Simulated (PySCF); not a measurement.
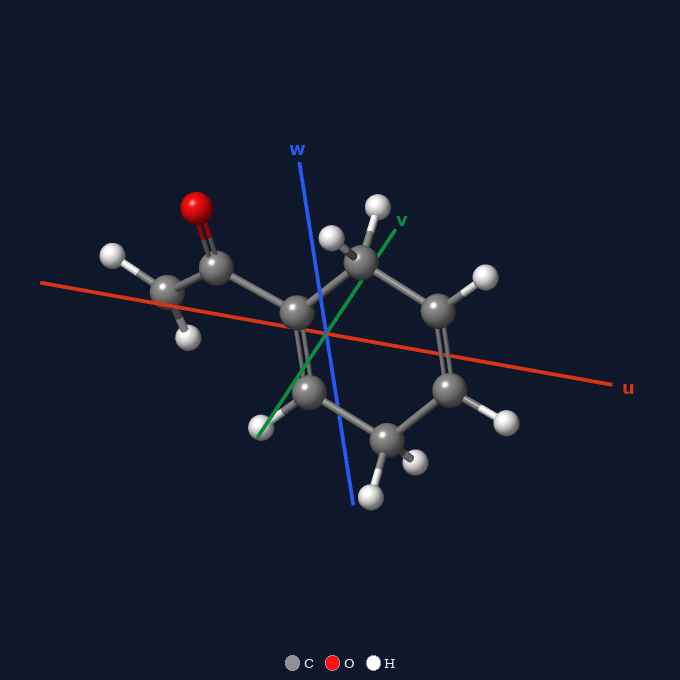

The lines u, v and w are the principal axes of the g tensor. State: neutral, doublet. The geometry was computed by an optimisation with GFN2-xTB. No frequency run is at hand to confirm it as a minimum. Method: UKS B3LYP, pcH-1 on C H O, non-relativistic, mean-field spin-orbit, GIAO (PySCF 2.14.0).

**Along which axis does g lie farthest from the free-electron value?**

Along w: the shift is 6084 ppm.

Give the principal values and shifts.

```csv
axis,g,shift (ppm)
u,2.00410,1783
v,2.00212,−202
w,2.00840,6084
```

Time and hardware: the PySCF run behind this (18 atoms in its input) took 2 min of wall time on one thread of Arm Neoverse V1, with a peak memory of 1.1 GiB. The host was shared with other jobs, which can slow a run.
